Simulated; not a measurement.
# Surface bands of Na(100), 11 layers

Which states of Na(100), 11 layers live at the surface?

Program: an electronic-structure code. Level of theory: plane-wave DFT, r2SCAN, built-in PAW. Results are calculated unless marked as measured.

## (1) Starting point

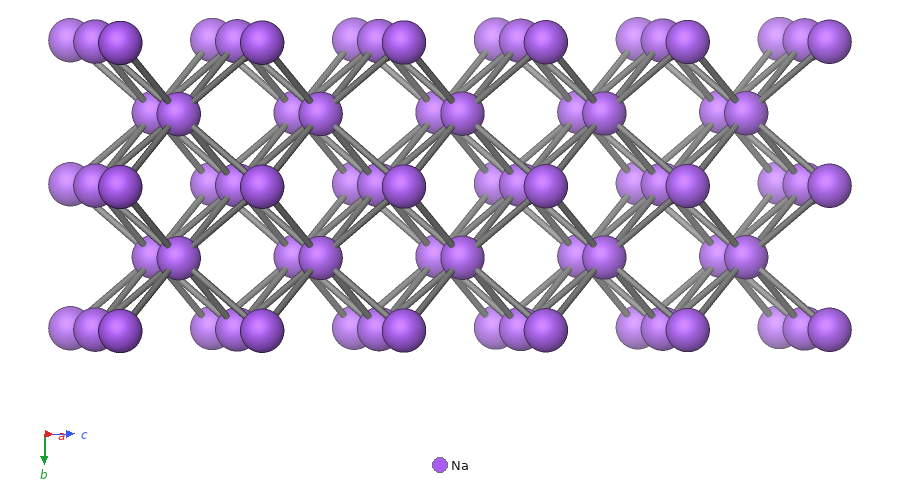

Start, viewed from the side, with the c axis across the page; sodium purple. 2×2×1 cells are drawn. Some periodic images of atoms are drawn too.

The cell holds 11 atoms: 11 Na. Its edges and angles: a = 4.230 Å, b = 4.230 Å, c = 39.150 Å, α = 90.0°, β = 90.0°, γ = 90.0°. Vacuum lies along c.

## (2) Relaxing the slab

The structure is relaxed first, because levels and dipoles at a surface follow the positions of the outer atoms.

input.yaml

```yaml
crystal:
  lattice:
    - [4.23, 0.0, 0.0]
    - [0.0, 4.23, 0.0]
    - [0.0, 0.0, 39.15]
  atoms:
    - { symbol: Na, position: [0.0, 0.0, 0.2298850575] }
    - { symbol: Na, position: [0.5, 0.5, 0.283908046] }
    - { symbol: Na, position: [0.0, 0.0, 0.3379310345] }
    - { symbol: Na, position: [0.5, 0.5, 0.391954023] }
    - { symbol: Na, position: [0.0, 0.0, 0.4459770115] }
    - { symbol: Na, position: [0.5, 0.5, 0.5] }
    - { symbol: Na, position: [0.0, 0.0, 0.5540229885] }
    - { symbol: Na, position: [0.5, 0.5, 0.608045977] }
    - { symbol: Na, position: [0.0, 0.0, 0.6620689655] }
    - { symbol: Na, position: [0.5, 0.5, 0.716091954] }
    - { symbol: Na, position: [0.0, 0.0, 0.7701149425] }
kpoints:
  mp_grid: { grid: [10, 10, 1] }
hamiltonian:
  xc: r2scan
scf:
  occupations: { method: fermi_dirac, width: 0.1 }
  convergence: { dr2_threshold: 1.0e-08 }
efield:
  axis: 3
  dipole_correction: true
  ramp_position: 0.97
  ramp_width: 0.06
relax:
  f_tol: 0.01
  max_steps: 60
  constraints: [{ sites: [3, 4, 5, 6, 7] }]
output:
  write_potential: true
  write_density: true
  volumetric_format: npy
```

The run is started by

```bash
$ dft run input.yaml --threads 4 --pin off --max-ram 6144MiB --backend cpu --events-out ev --progress --plain --runs-dir out
```

Numbers of over 12 decimals in the logs are rounded to 6 here.

Output:

```text
Engine: dft, x86_64-unknown-linux-gnu
Pseudopotentials: kind: paw
Pseudopotential: Na, paw, valence charge 9, recommended cutoff 500 eV (meta_gga), Na.paw
Functional definition: r2SCAN
  parameter k0 = 0.174
  parameter k1 = 0.065
  parameter a1 = 4.9479
  exchange = r2scan_x(k0 = k0, k1 = k1, a1 = a1)
  correlation = r2scan_c
Crystal: 11 atoms, lattice volume = 700.507 Å³
Basis set: ecut = 500 eV, 17815 PW (Γ), exchange–correlation on 128×128×1152 points (64 copies of the dense FFT grid, shifted against one another)
Bands: 61, of which v1, the nominal top of the filled ones, is band 50 counted from 1 (49 counted from 0)
Symmetry: 8 space group operations
k-points: 21 of 100
Non-local potential: Na, projectors of the file, l = 0: 3, l = 1: 2, l = 2: 1
PAW form: soft (Blöchl's): semilocal exchange-correlation on the pseudo side does not see the compensation charge
PAW frozen core: Na, regenerated for the run's functional (the file was generated under x = pbe(κ = 0.804, μ = 0.219515), c = pbe(β = 0.066725))
PAW one-centre angular grid: Na, 302 points (default); XC on 339 of its mesh's 2595 points in the sphere
Initial density: superposition of atomic densities (neutral atoms: chi_scale 0, normalization atom), corrected by the library's trained network
Initial wavefunctions: pseudopotential atomic-orbital guess
Functional: x = r2scan, c = r2scan; τ floored in thin density (d = 2e-4 eV/Å³)
SCF iter   1: F=—  HF=-16374.422299 eV  |F-HF|=—  |Δ(HF+E_count)|=         —  Δρ=5.71e-3  dr2=2.28e0  dr2_τ=1.30e-3  ethr=1.77e-3  p=0.000 e·Å  D=9.90e-14 V/Å  ΔV_dip=-0.00 eV  dr2_dipole=2.18e-11  V_vac-E_F(+/−)=2.80/2.80 eV  ⟨swp⟩=11.7  Hψ=5962  notcnv=0  defer=4
efield: sawtooth ramp at fractional position 0.9700 (set: `efield.ramp_position`, or a place that a band, a saddle search or an elastic batch's reference lends), width 0.0600; the density the first Hamiltonian is built on has a dipole p = 0.000 e·Å; the dipole correction subtracts the counter field D = 9.90e-14 V/Å, which shifts the + side's vacuum level by -0.00 eV against the − side's; the planar-averaged density in the ramp window peaks in size at 9.3e-7 e/Å³
preconditioner: auto → LDOS  [metal: Δε(μ)=0.061 eV  Ē_g=3.233 eV  σ=0.100 eV  W_gap=0.15  n_scr=92 (ndim 8)  ℏωp=4.7 eV  f_vac=0.379  D(μ)=5.02/eV (n_scr^D=14)  β→1.0]
SCF iter   2: F=—  HF=-16374.340588 eV  |F-HF|=—  |Δ(HF+E_count)|=   8.17e-2  Δρ=3.62e-3  dr2=4.87e-2  dr2_τ=8.81e-4  ethr=1.77e-3  p=0.000 e·Å  D=1.01e-7 V/Å  ΔV_dip=-0.00 eV  dr2_dipole=3.48e-10  V_vac-E_F(+/−)=2.54/2.54 eV  ⟨swp⟩=3.4  Hψ=2690  notcnv=0  defer=6
SCF iter   3: F=—  HF=-16374.308968 eV  |F-HF|=—  |Δ(HF+E_count)|=   3.16e-2  Δρ=7.33e-4  dr2=2.01e-3  dr2_τ=2.40e-5  ethr=4.92e-5  p=0.000 e·Å  D=4.98e-7 V/Å  ΔV_dip=-0.00 eV  dr2_dipole=7.91e-13  V_vac-E_F(+/−)=2.62/2.62 eV  ⟨swp⟩=2.0  Hψ=2549  notcnv=0  defer=6
SCF iter   4: F=—  HF=-16374.308196 eV  |F-HF|=—  |Δ(HF+E_count)|=   7.72e-4  Δρ=8.60e-5  dr2=1.82e-4  dr2_τ=2.99e-6  ethr=2.03e-6  p=0.000 e·Å  D=1.78e-7 V/Å  ΔV_dip=-0.00 eV  dr2_dipole=1.82e-11  V_vac-E_F(+/−)=2.63/2.63 eV  ⟨swp⟩=2.0  Hψ=2354  notcnv=0  defer=6
SCF iter   5: F=—  HF=-16374.308289 eV  |F-HF|=—  |Δ(HF+E_count)|=   9.34e-5  Δρ=1.75e-5  dr2=4.72e-5  dr2_τ=5.74e-8  ethr=1.84e-7  p=0.000 e·Å  D=1.26e-7 V/Å  ΔV_dip=-0.00 eV  dr2_dipole=5.25e-12  V_vac-E_F(+/−)=2.65/2.65 eV  ⟨swp⟩=2.0  Hψ=1426  notcnv=0  defer=6
SCF iter   6: F=—  HF=-16374.308306 eV  |F-HF|=—  |Δ(HF+E_count)|=   1.67e-5  Δρ=4.87e-6  dr2=1.71e-6  dr2_τ=3.28e-9  ethr=4.77e-8  p=0.000 e·Å  D=2.20e-8 V/Å  ΔV_dip=-0.00 eV  dr2_dipole=9.32e-14  V_vac-E_F(+/−)=2.65/2.65 eV  ⟨swp⟩=1.9  Hψ=1331  notcnv=0  defer=6
SCF iter   7: F=—  HF=-16374.308464 eV  |F-HF|=—  |Δ(HF+E_count)|=   1.58e-4  Δρ=2.21e-6  dr2=2.43e-7  dr2_τ=4.17e-10  ethr=1.73e-9  p=0.000 e·Å  D=1.07e-8 V/Å  ΔV_dip=-0.00 eV  dr2_dipole=2.63e-14  V_vac-E_F(+/−)=2.65/2.65 eV  ⟨swp⟩=2.0  Hψ=1376  notcnv=0  defer=6
SCF iter   8: F=—  HF=-16374.308464 eV  |F-HF|=—  |Δ(HF+E_count)|=   5.61e-9  Δρ=5.57e-7  dr2=1.85e-8  dr2_τ=3.95e-11  ethr=2.45e-10  p=0.000 e·Å  D=1.73e-9 V/Å  ΔV_dip=-0.00 eV  dr2_dipole=3.73e-14  V_vac-E_F(+/−)=2.65/2.65 eV  ⟨swp⟩=2.0  Hψ=1484  notcnv=0  defer=6
SCF iter   9: F=-16374.308464 eV  HF=-16374.308464 eV  |F-HF|=8.80e-10  |Δ(HF+E_count)|=   1.03e-9  Δρ=8.27e-8  dr2=1.13e-9  dr2_τ=1.00e-12  ethr=1.01e-11  p=-0.000 e·Å  D=-1.00e-9 V/Å  ΔV_dip=0.00 eV  dr2_dipole=1.68e-15  V_vac-E_F(+/−)=2.65/2.65 eV  ⟨swp⟩=7.5  Hψ=6006  notcnv=0
SCF 1 converged in 9 iterations: F = -16374.308464 eV  dr2 = 1.13e-9
  greatest PAW one-centre occupation: 1.000 electrons in one spin orbital (limit 2), on the Na atom at site 5 (counted from 0), in its partial waves of l = 0
relax step   1: F+E_penalty+E_count = -16374.30846413 eV  Δ(F+E_penalty+E_count) = +0.000e0 eV  max|allowed force component| = 1.549e-2 eV/Å  Δτ_max = 0.0000 Å  (9 SCF iters, accepted)
Initial density: handed on by an earlier stage of this run
Initial wavefunctions: those handed on with the density
iter 1 solved again at ethr=1.98e-8 eV; its pass at ethr=3.10e-3 eV (dr2=1.96e-5 eV) is discarded
SCF iter   1: F=—  HF=-16374.307264 eV  |F-HF|=—  |Δ(HF+E_count)|=         —  Δρ=2.06e-5  dr2=1.90e-5  dr2_τ=5.86e-4  ethr=1.98e-8  p=-0.000 e·Å  D=-1.00e-9 V/Å  ΔV_dip=0.00 eV  dr2_dipole=1.97e-14  V_vac-E_F(+/−)=2.65/2.65 eV  ⟨swp⟩=2.8  Hψ=3400  notcnv=0  defer=6
efield: sawtooth ramp at fractional position 0.9700 (set: `efield.ramp_position`, or a place that a band, a saddle search or an elastic batch's reference lends), width 0.0600; the density the first Hamiltonian is built on has a dipole p = -0.000 e·Å; the dipole correction subtracts the counter field D = -1.00e-9 V/Å, which shifts the + side's vacuum level by +0.00 eV against the − side's; the planar-averaged density in the ramp window peaks in size at 1.3e-6 e/Å³
preconditioner: auto → LDOS  [metal: Δε(μ)=0.053 eV  Ē_g=3.169 eV  σ=0.100 eV  W_gap=0.13  n_scr=92 (ndim 8)  ℏωp=4.7 eV  f_vac=0.379  D(μ)=4.92/eV (n_scr^D=14)  β→1.0]
SCF iter   2: F=—  HF=-16374.308436 eV  |F-HF|=—  |Δ(HF+E_count)|=   1.17e-3  Δρ=2.07e-5  dr2=4.21e-6  dr2_τ=3.15e-7  ethr=1.91e-8  p=-0.000 e·Å  D=-1.80e-9 V/Å  ΔV_dip=0.00 eV  dr2_dipole=2.90e-14  V_vac-E_F(+/−)=2.65/2.65 eV  ⟨swp⟩=2.9  Hψ=2454  notcnv=0  defer=6
SCF iter   3: F=—  HF=-16374.308599 eV  |F-HF|=—  |Δ(HF+E_count)|=   1.62e-4  Δρ=6.52e-6  dr2=7.26e-7  dr2_τ=3.03e-8  ethr=4.25e-9  p=-0.000 e·Å  D=-1.15e-9 V/Å  ΔV_dip=0.00 eV  dr2_dipole=2.91e-13  V_vac-E_F(+/−)=2.65/2.65 eV  ⟨swp⟩=2.0  Hψ=1619  notcnv=0  defer=6
[...]
preconditioner: auto → LDOS  [metal: Δε(μ)=0.048 eV  Ē_g=3.169 eV  σ=0.100 eV  W_gap=0.12  n_scr=92 (ndim 8)  ℏωp=4.7 eV  f_vac=0.378  D(μ)=4.92/eV (n_scr^D=14)  β→1.0]
SCF iter   2: F=—  HF=-16374.308665 eV  |F-HF|=—  |Δ(HF+E_count)|=   2.18e-2  Δρ=8.94e-5  dr2=1.35e-4  dr2_τ=5.90e-6  ethr=7.39e-7  p=-0.000 e·Å  D=-4.39e-8 V/Å  ΔV_dip=0.00 eV  dr2_dipole=3.23e-12  V_vac-E_F(+/−)=2.64/2.64 eV  ⟨swp⟩=2.8  Hψ=2675  notcnv=0  defer=6
SCF iter   3: F=—  HF=-16374.308683 eV  |F-HF|=—  |Δ(HF+E_count)|=   1.84e-5  Δρ=3.16e-5  dr2=2.19e-5  dr2_τ=7.22e-7  ethr=1.36e-7  p=0.000 e·Å  D=5.59e-9 V/Å  ΔV_dip=-0.00 eV  dr2_dipole=1.48e-14  V_vac-E_F(+/−)=2.65/2.65 eV  ⟨swp⟩=1.9  Hψ=1323  notcnv=0  defer=6
SCF iter   4: F=—  HF=-16374.308685 eV  |F-HF|=—  |Δ(HF+E_count)|=   1.91e-6  Δρ=5.54e-6  dr2=1.00e-6  dr2_τ=3.86e-9  ethr=2.21e-8  p=0.000 e·Å  D=7.34e-9 V/Å  ΔV_dip=-0.00 eV  dr2_dipole=4.27e-15  V_vac-E_F(+/−)=2.65/2.65 eV  ⟨swp⟩=2.0  Hψ=1600  notcnv=0  defer=6
SCF iter   5: F=—  HF=-16374.308848 eV  |F-HF|=—  |Δ(HF+E_count)|=   1.63e-4  Δρ=3.92e-6  dr2=6.89e-8  dr2_τ=6.58e-9  ethr=1.01e-9  p=0.000 e·Å  D=2.64e-9 V/Å  ΔV_dip=-0.00 eV  dr2_dipole=2.78e-15  V_vac-E_F(+/−)=2.65/2.65 eV  ⟨swp⟩=2.0  Hψ=2231  notcnv=0  defer=6
SCF iter   6: F=-16374.308848 eV  HF=-16374.308848 eV  |F-HF|=3.79e-9  |Δ(HF+E_count)|=   2.28e-8  Δρ=4.31e-7  dr2=6.66e-9  dr2_τ=1.11e-10  ethr=1.01e-11  p=0.000 e·Å  D=3.19e-9 V/Å  ΔV_dip=-0.00 eV  dr2_dipole=1.10e-15  V_vac-E_F(+/−)=2.65/2.65 eV  ⟨swp⟩=7.8  Hψ=6867  notcnv=0
SCF 3 converged in 6 iterations: F = -16374.308848 eV  dr2 = 6.66e-9
relax step   3: F+E_penalty+E_count = -16374.30884797 eV  Δ(F+E_penalty+E_count) = -2.490e-4 eV  max|allowed force component| = 2.153e-4 eV/Å  Δτ_max = 0.0155 Å  (6 SCF iters, accepted)
NSCF: frozen V_eff on 21 k-points
the band table was solved once a step of the walk had ended and its energy, with any forces and stress, was formed, with the checks that follow a solve (6131 applications of the Hamiltonian). They found nothing against the state; the energy, forces and stress were not computed again (output.eigenvalues in the input reference)
iter 1 solved again at ethr=6.76e-12 eV; its pass at ethr=3.10e-3 eV (dr2=6.69e-9 eV) is discarded
SCF iter   1: F=—  HF=-16374.308848 eV  |F-HF|=—  |Δ(HF+E_count)|=         —  Δρ=4.31e-7  dr2=6.66e-9  dr2_τ=1.11e-10  ethr=6.76e-12  p=0.000 e·Å  D=3.19e-9 V/Å  ΔV_dip=-0.00 eV  dr2_dipole=1.13e-15  V_vac-E_F(+/−)=2.65/2.65 eV  ⟨swp⟩=1.0  Hψ=4624  notcnv=0
efield: sawtooth ramp at fractional position 0.9700 (kept from the solve that this one continues, or follows in the run), width 0.0600; the density the first Hamiltonian is built on has a dipole p = 0.000 e·Å; the dipole correction subtracts the counter field D = 3.19e-9 V/Å, which shifts the + side's vacuum level by -0.00 eV against the − side's; the planar-averaged density in the ramp window peaks in size at 1.5e-6 e/Å³
preconditioner: auto → LDOS  [metal: Δε(μ)=0.049 eV  Ē_g=3.167 eV  σ=0.100 eV  W_gap=0.12  n_scr=92 (ndim 8)  ℏωp=4.7 eV  f_vac=0.378  D(μ)=4.92/eV (n_scr^D=14)  β→1.0]
SCF iter   2: F=-16374.308848 eV  HF=-16374.308848 eV  |F-HF|=8.55e-11  |Δ(HF+E_count)|=   1.79e-9  Δρ=2.00e-7  dr2=2.69e-10  dr2_τ=2.44e-12  ethr=6.73e-12  p=0.000 e·Å  D=2.19e-9 V/Å  ΔV_dip=-0.00 eV  dr2_dipole=7.87e-15  V_vac-E_F(+/−)=2.65/2.65 eV  ⟨swp⟩=7.1  Hψ=6020  notcnv=0
SCF 4 converged in 2 iterations: F = -16374.308848 eV  dr2 = 2.69e-10
NSCF: frozen V_eff on 21 k-points
the band table was solved once a step of the walk had ended and its energy, with any forces and stress, was formed, with the checks that follow a solve (5613 applications of the Hamiltonian). They found nothing against the state; the energy, forces and stress were not computed again (output.eigenvalues in the input reference)
WARN: The output density's exchange-correlation potential varies sharply where the density is thin. Do not read a vacuum level from v_tot or v_xc, or from such a field of the output density. On a cell that repeats whose density bears no net charge and no dipole along the vacuum's axis use v_es (v_loc + v_h of the components); under efield.dipole_correction with no amplitude use v_es + v_field, which holds any externa [...]
SCF converged after 2 iterations
Free energy (F): -16374.308848 eV
Harris-Foulkes:  -16374.308848 eV  (|F-HF|=8.55e-11)
Internal energy: -16374.141562 eV  (E = F + TS)
E sigma→0 (E₀):  -16374.225205 eV
Entropy (-TS):   -0.167286 eV (-15.208 meV/atom)
Fermi energy:    -0.031803 eV
Dipole field:    D = -0.000000 V/Å  (p = -0.000000 e·Å, saw-weighted, corrected)
Work function:   Φ+ = 2.6488 eV   Φ− = 2.6488 eV
Levels:          The Fermi level and band energies are counted from a zero that moves with the ramp; work functions are not
--- Per-component energies (eV) ---
  E_band       = -2958.793328
  E_kinetic    = 1320.315332
  E_local      = -69815.013542  (includes V_loc(G=0)·N_el)
  E_nonlocal   = 1274.652262
  E_hartree    = 32690.295131
  E_xc         = -391.950104
  E_vxc        = -590.206278  (∫ρ·V_xc dr)
  E_paw        = -2945.331408  (= ΣΔE_a)
  E_vpaw       = -582.576947  (= ΣTr[D̂ρ^β])
  E_aug_tail   = -0.000010  (compensation charges beyond the density's cutoff)
  E_vtau       = 53.446950  (kinetic-family band-sum trace: ∫τ·v_τ [+ j·A + Jᵃ·Aᵃ] dr)
  E_efield     = 0.000000  (sawtooth field / dipole correction)
  E_vefield    = 0.000000  (∫n·V_field dr)
  E_ewald      = 21493.179717
  E_core_change = -0.288940  (= ΣΔE_core)
  E_smearing   = -0.167286  (= −TS)
  E_closure    = -0.000000  (closes the sum)
  Σ components = -16374.308848   (vs F -16374.308848, Δ=0.00e0)
--- Forces (eV/Å), atoms counted from 1 ---
  atom   1  Na     0.00000000     0.00000000    -0.00022796
  atom   2  Na     0.00000000     0.00000000     0.00018026
  atom   3  Na    -0.00000000     0.00000000    -0.00008390
  atom   4  Na    -0.00000000     0.00000000     0.00132414
  atom   5  Na     0.00000000     0.00000000     0.00007214
  atom   6  Na    -0.00000000     0.00000000     0.00000001
  atom   7  Na     0.00000000     0.00000000    -0.00007213
  atom   8  Na     0.00000000     0.00000000    -0.00132397
  atom   9  Na     0.00000000     0.00000000     0.00008375
  atom  10  Na     0.00000000     0.00000000    -0.00018037
  atom  11  Na     0.00000000     0.00000000     0.00022804
  max |Σ_I F_I| component: 1.63e-8 eV/Å
--- Band table (eV; the first three rows and the last of 21) ---
  k-point 0: bands = [... 46 lower, -2.9209, -2.4810, -1.9362, -1.2957, -0.5875, 0.1541, 0.9084, 1.6732, ... 7 higher]
  k-point 1: bands = [... 46 lower, -2.8288, -2.3894, -1.8452, -1.2055, -0.4984, 0.2416, 0.9932, 1.7539, ... 7 higher]
  k-point 2: bands = [... 46 lower, -2.5534, -2.1156, -1.5734, -0.9361, -0.2324, 0.5010, 1.2373, 1.9458, ... 7 higher]
  k-point 20: bands = [... 46 lower, 0.9112, 0.9112, 1.2065, 1.2065, 1.4314, 1.4466, 1.5848, 1.6203, ... 7 higher]
--- Relaxed structure (3 steps of the walk, 3 accepted, 0 SCFs on fresh bases) ---
  F+E_penalty+E_count = -16374.30884797 eV   max|allowed force component| = 2.153e-4 eV/Å
  atoms:
    - { symbol: Na, position: [0, 0.0, 0.229671] }
    - { symbol: Na, position: [0.5, 0.5, 0.284406] }
    - { symbol: Na, position: [0, 0.0, 0.338090] }
    - { symbol: Na, position: [0.5, 0.5, 0.391954023] }
    - { symbol: Na, position: [0.0, 0.0, 0.445977] }
    - { symbol: Na, position: [0.5, 0.5, 0.5] }
    - { symbol: Na, position: [0.0, 0.0, 0.5540229885] }
    - { symbol: Na, position: [0.5, 0.5, 0.608045977] }
    - { symbol: Na, position: [0, 0.0, 0.661910] }
    - { symbol: Na, position: [0.5, 0.5, 0.715594] }
    - { symbol: Na, position: [0, 0.0, 0.770329] }
```

Elapsed: 2.6 min, on 4 threads of AMD EPYC 7R43, shared host; peak memory 2.9 GiB.

Relaxation path:

| step | energy less that of the first step (eV) | largest force component (eV/Å) |
| --- | --- | --- |
| 1 | 0.0000 | 0.0155 |
| 2 | -0.0001 | 0.0122 |
| 3 | -0.0004 | 0.0002 |

The run keeps the 8 symmetry operations that it works with, so distortions that break them were not tested.

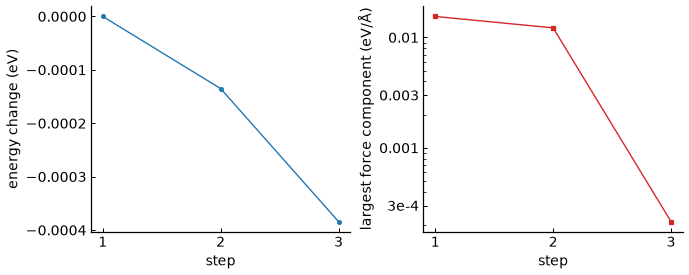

Energy and largest force along the relaxation.

The atoms that moved most (Å):

| atom | dx | dy | dz | length |
| --- | --- | --- | --- | --- |
| Na2 | 0.000 | 0.000 | 0.020 | 0.020 |
| Na10 | 0.000 | 0.000 | -0.020 | 0.020 |
| Na11 | 0.000 | 0.000 | 0.008 | 0.008 |
| Na1 | 0.000 | 0.000 | -0.008 | 0.008 |
| Na3 | 0.000 | 0.000 | 0.006 | 0.006 |
| Na9 | 0.000 | 0.000 | -0.006 | 0.006 |

This step gave:

```
energy at zero smearing   : -16374.2252 eV
work function, upper face : 2.649 eV
```

The relaxation took 3 steps and lowered the energy by 3.8e-4 eV; the largest force on the free atoms ends at 2.1e-4 eV/Å.

The work function of the upper face is 2.65 eV.

(Part 1 of 2 ends here.)

[Logs are printed without paths, hosts, clocks, repeated set-up lines and the standing remarks that a program may print on its own settings, such as how far it seeks lower states.]

[Hosts, paths, dates, database ids (printed as entryN), source tags and the programs' standing remarks are cut or masked in the printed files.]

[Maps of the electrostatic potential energy from the program leave out the sawtooth potential of an applied field or a dipole correction, so their vacuum need not be flat; planar profiles and work functions include it.]
